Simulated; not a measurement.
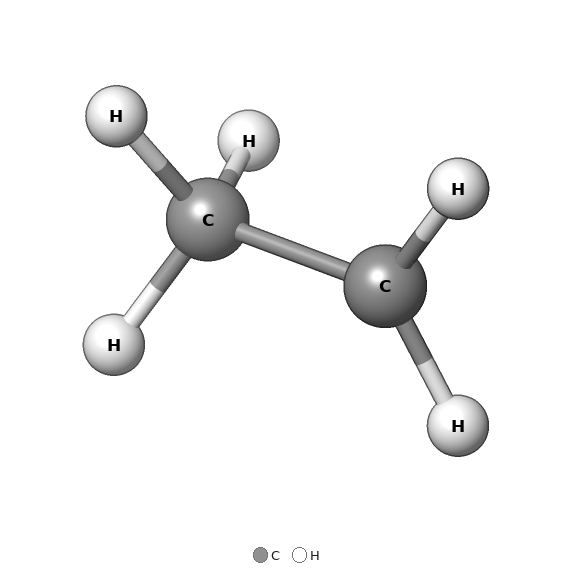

The species is neutral and a spin doublet. The geometry was computed by an optimisation with PBE0-D4/def2-TZVP. No frequency run is at hand to confirm it as a minimum. Method: UKS r2SCAN-D4/def2-TZVPP.

What does the calculation give?

The species is C₂H₅.
- ⟨S²⟩ of the determinant: 0.757
- dispersion correction: −1.4 kJ/mol

Time and hardware: the r2SCAN-D4/def2-TZVPP run behind this (7 atoms in its input) needed 2 s (wall time) on 2 threads of Intel Xeon Platinum 8488C. The host was shared with other jobs. The program was a development build.
